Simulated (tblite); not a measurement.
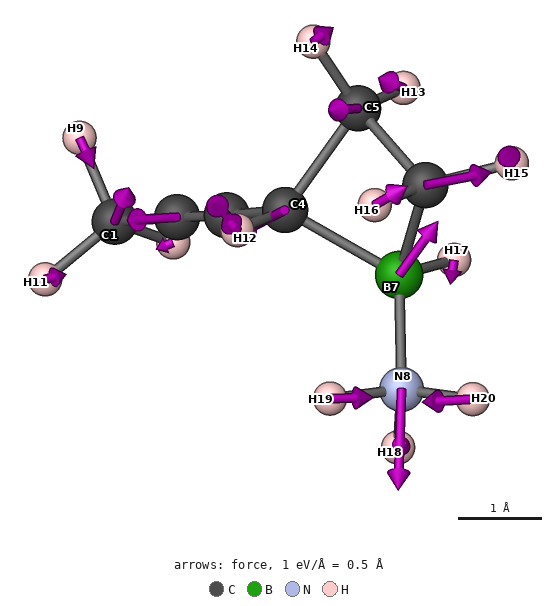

Starting geometry of C6H12BN with the computed forces as purple arrows. A ball-and-stick model, seen from a free direction.

The calculation used GFN2-xTB geometry optimisation, gas phase in tblite. 

### Is this structure relaxed? If not, where do the atoms go?

It isn't relaxed: the largest force vector, on a C atom, is 3.22 eV/Å. The final displacements have little in common with the starting forces (cosine between the two patterns 0.22). Over 89 geometry steps the energy falls by 1.286 eV. An H atom moves most after the best rigid fit: 0.91 Å. Largest moves by element: H 0.91 Å, C 0.39 Å, N 0.34 Å, B 0.12 Å. Some distances before and after: B–N 1.514 → 1.645 Å, B–C 1.592 → 1.644 Å, C–C 1.496 → 1.451 Å, H–N 1.059 → 1.015 Å. Among the angles between lasting bonds that change: H–C–H 119.8° → 106.9°, C–C–C 83.8° → 93.8°, N–B–H 117.0° → 107.4°. Among other motions, torsion angles change about B–C by about 35°, B–N by about 30°, B–C by about 30°. The run took 0.94 s on 1 thread of Arm Neoverse N1 (shared host).
